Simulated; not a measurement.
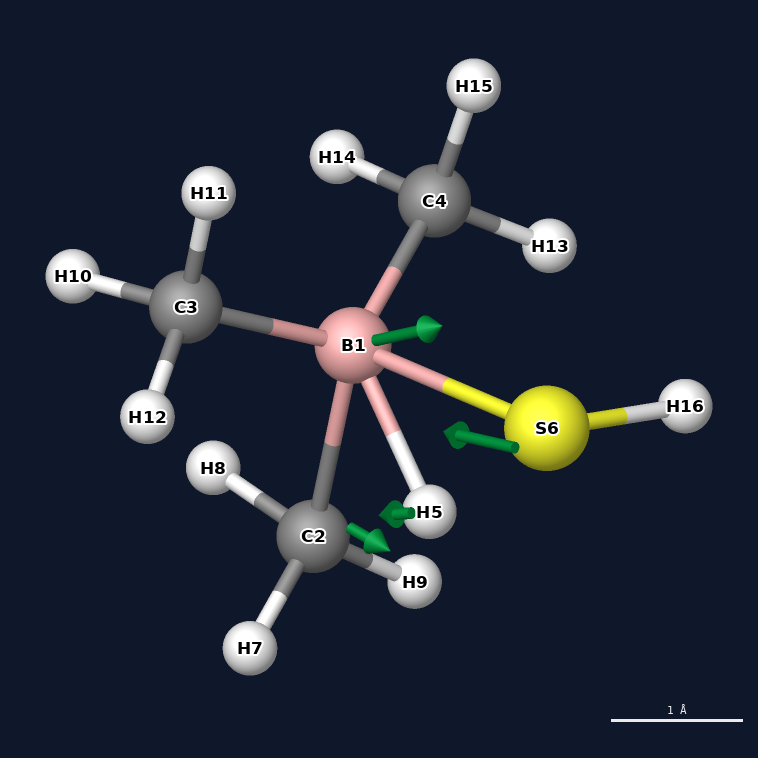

Arrows show the forces on the atoms, 2 Å of arrow for 1 eV/Å; forces under a tenth of the largest aren't drawn. Level of theory: PBE0-D4/def2-SVP.

Q: Which bond do the forces act along most?

A: B1–S6, now 2.132 Å: the forces pull its atoms together, so a first step downhill shortens it.

Run time: the PBE0-D4/def2-SVP run behind this (16 atoms in its input) took 73 s of wall time on 8 threads of Arm Neoverse V2. The host was shared, and the program was a development build.
